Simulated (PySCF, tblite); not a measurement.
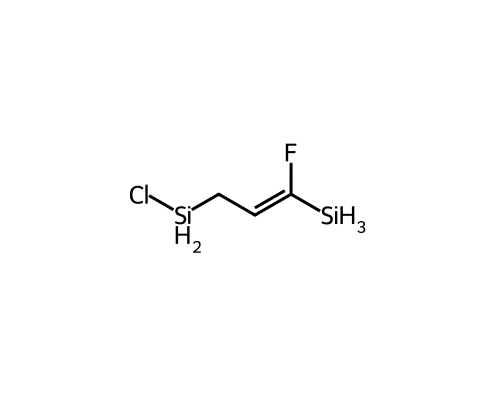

2D structure.

Transcribe the drawing into SMILES.

Answer. F/C([SiH3])=C\C[SiH2]Cl

Give the formula, hydrogens included.

Answer. C3H8ClFSi2.

An optimisation with GFN2-xTB gave a structure of which point group?

Answer. C1. Other conformers may differ.

More results for the same structure follow; atom numbers are the same in all pictures, views and colours differ. Computed geometry: GFN2-xTB optimisation. A GFN2-xTB frequency run at this geometry shows a minimum.

### Shape

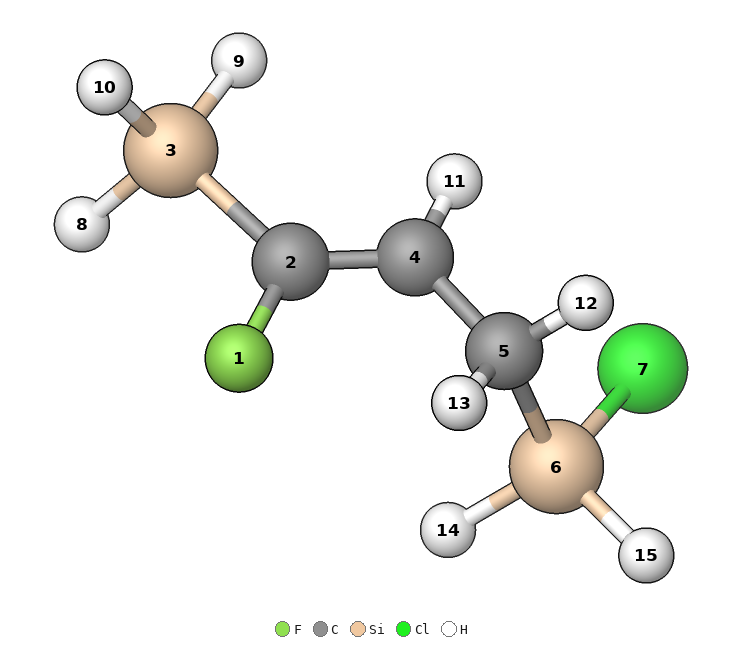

Numbered structure. A GFN2-xTB frequency run at this geometry shows a minimum.

Give these bond angles: F1–C2–Si3, C2–Si3–H9, C2–C4–H11, Si3–C2–C4, C4–C5–Si6, C4–C5–H12, C5–C4–H11, C5–Si6–Cl7, C5–Si6–H15, Si6–C5–H12, Cl7–Si6–H14, Cl7–Si6–H15.

```csv
angle,degrees
F1–C2–Si3,113.7
C2–Si3–H9,106.9
C2–C4–H11,117.2
Si3–C2–C4,128.5
C4–C5–Si6,110.4
C4–C5–H12,109.7
C5–C4–H11,117.1
C5–Si6–Cl7,108.3
C5–Si6–H15,109.4
Si6–C5–H12,109.8
Cl7–Si6–H14,108.1
Cl7–Si6–H15,108.6
```

### NMR shielding

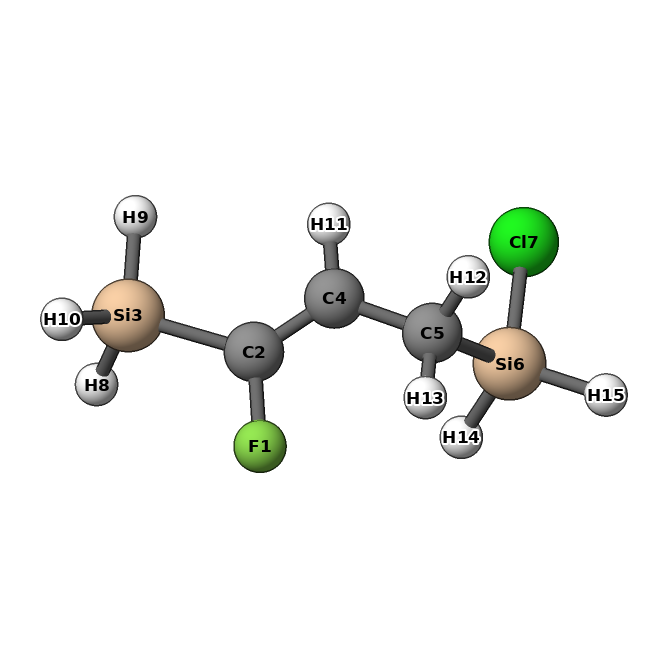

A GFN2-xTB frequency run at this geometry shows a minimum. Properties computed with GIAO PBE0/pcSseg-1 NMR shielding, non-relativistic, gas phase (PySCF 2.14.0). Principal shieldings σ11 ≤ σ22 ≤ σ33, span Ω = σ33 − σ11, skew κ = 3(σiso − σ22)/Ω.

Give the shielding tensors of the Cl atoms.

```
atom    σ11     σ22     σ33    σiso     Ω      κ
 Cl7  975.0  1019.0  1059.1  1017.7  84.1  −0.05
```

Shieldings and span in ppm.

### Quadrupole coupling

A GFN2-xTB frequency run at this geometry shows a minimum. Electric field gradients from the ground-state density, PBE0/pcSseg-1 (PySCF 2.14.0), non-relativistic apart from any core potentials.

Give the largest field-gradient component, the quadrupole coupling constant and the asymmetry for 35Cl at Cl7 (Q = −81.7 mb), 2H at H8 (Q = 2.86 mb), 2H at H9 (Q = 2.86 mb), 2H at H10 (Q = 2.86 mb), 2H at H11 (Q = 2.86 mb).

```csv
atom,V_zz (a.u.),e²qQ/h (MHz),η
Cl7,2.098,−40.3,0.04
H8,0.161,0.108,0.01
H9,0.163,0.109,0.03
H10,0.161,0.108,0.01
H11,0.328,0.220,0.09
```

### Excitation

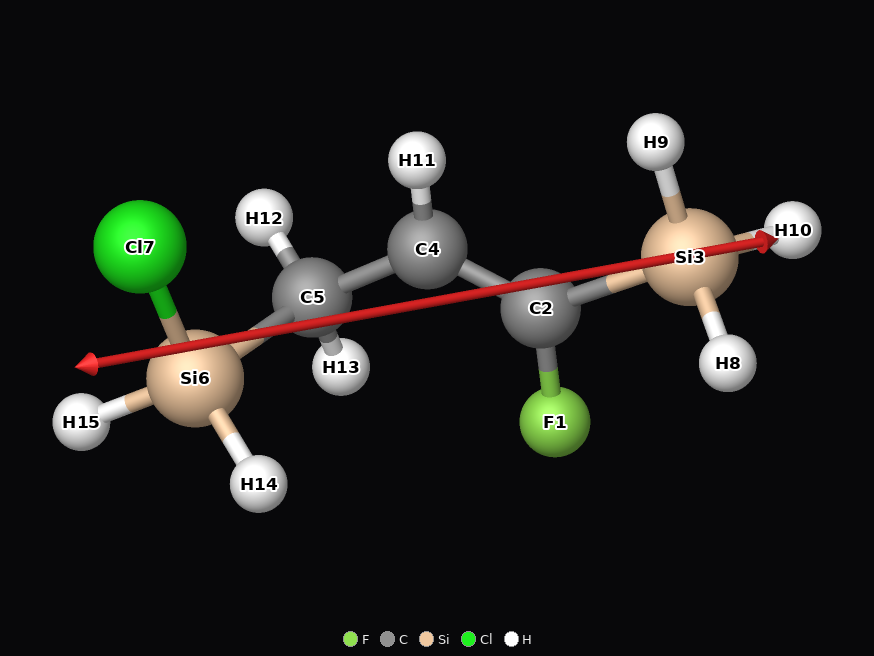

The double arrow shows the direction of the transition dipole to excited singlet state 4 (its length means nothing). A GFN2-xTB frequency run at this geometry shows a minimum. Level of theory: TDDFT CAM-B3LYP/def2-SVPD, vertical, gas phase, core orbitals frozen in the response (PySCF 2.14.0).

Give its energy, strength and character.

Answer. 7.40 eV (168 nm), oscillator strength 0.019, of mixed character, with the largest part HOMO → LUMO+4 (weight 0.40); transition dipole 0.82 D.

The geometry is semi-empirical. Around Si such bond lengths and angles can be off by a tenth of an ångström or more and by several degrees, and values that hang on the shape move with them.

Wall times with 15 atoms in the input: PBE0/pcSseg-1 NMR shielding in PySCF, 51 s; TDDFT CAM-B3LYP/def2-SVPD in PySCF, 1.8 min. They ran on one thread of Arm Neoverse N1. The times give a sense of scale, and aren't a controlled comparison. The hosts were shared, so the times are rough.
